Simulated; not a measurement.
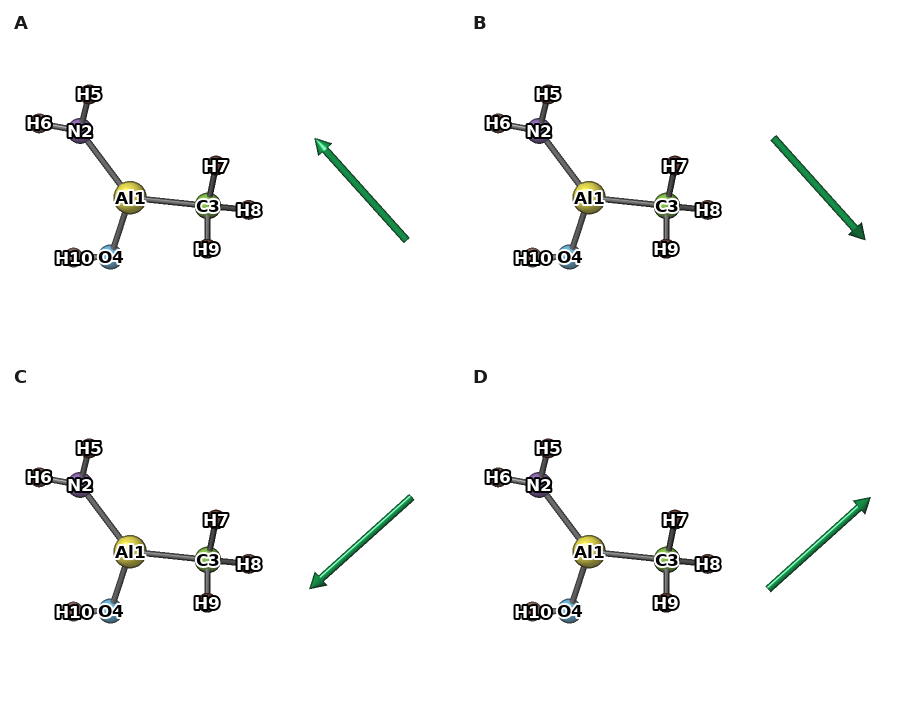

The same molecule four times, each with an arrow. The geometry was computed by an optimisation with PBE0-D4/def2-TZVP. Properties computed with RKS PBE0-D4/def2-TZVP.

Which arrow points along the dipole moment, from the negative to the positive end?

A. The dipole moment is 1.87 D; it points from the side of H8, H9 to the side of H6 (the outermost atoms at the two ends).

The PBE0-D4/def2-TZVP relaxation behind this (10 atoms in its input) took 73 s of wall time on 4 threads (processor not recorded). The program was a development build.
